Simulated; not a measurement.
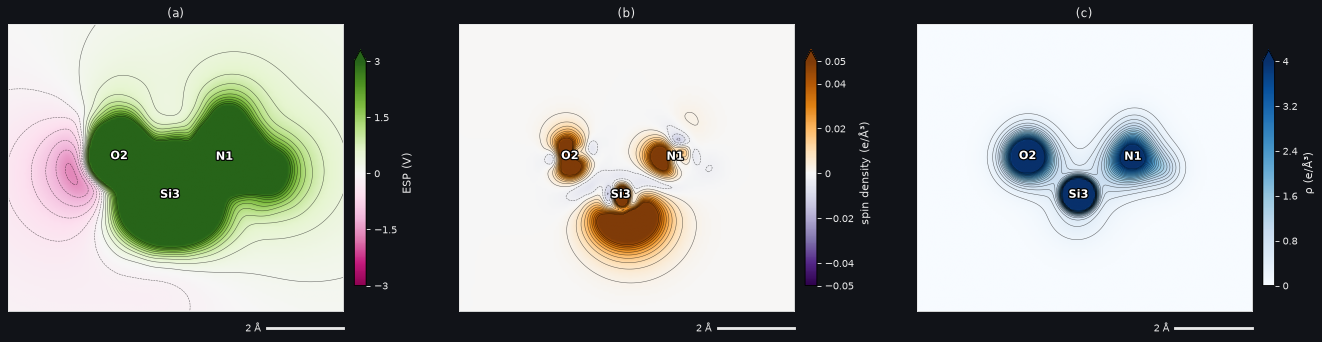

Figure 1: H$_{4}$NOSi (SMILES N[SiH]O) (doublet). (a) electrostatic potential; (b) spin density; (c) electron density on the plane of atoms N1, Si3 and O2.

Geometry: B3LYP-D3(BJ)/def2-SVP.

These are results of an electronic-structure code, isolated molecule in a Gaussian basis; Kohn-Sham density functional theory, functional PBE0, not measurements.

Input file:

```
crystal:
  periodic: [false, false, false]
  atoms:
    - {symbol: N, position_ang: [-0.362450, 0.531684, 0.206430]}
    - {symbol: O, position_ang: [0.747126, -1.987290, 0.417125]}
    - {symbol: Si, position_ang: [0.661017, -0.631006, -0.565312]}
    - {symbol: H, position_ang: [-1.216542, 0.278486, 0.697940]}
    - {symbol: H, position_ang: [0.160573, -1.200290, -1.864683]}
    - {symbol: H, position_ang: [-0.320951, 1.521617, -0.008370]}
    - {symbol: H, position_ang: [1.002347, -1.810400, 1.331480]}
basis:
  gaussian:
    orbitals: def2-TZVPD
hamiltonian:
  xc: pbe0
output: {forces: true, orbitals: {seedname: orbitals}}
magnetization:
  spin_polarized: true
  initial_magnetization: 1
```

Command:

```sh
dft run input.yaml --threads 1 --pin off --max-ram 2610MiB --events-out events.jsonl --progress --plain --runs-dir runs
```

> Read the bonding off the picture.

- Atoms in the plane: N, O and Si.
- Si–O (1.68 Å): the density is about 1.1 e/Å³ at the midpoint.
- Si–N (1.73 Å): ρ is about 1.1 e/Å³ halfway.
- The unpaired spin (1 electron) lies mostly on Si3 (about 0.7), H5 (about 0.1) and O2 (about 0.1), in electrons by Hirshfeld's partition.
- Outside the dense part of the molecule the potential is most negative (−1.6 V) near O2.

Time and hardware: the run behind this (7 atoms in its input) took 6 s on one thread of Arm Neoverse V2. The host was shared, so the time is rough. The program was a development build.
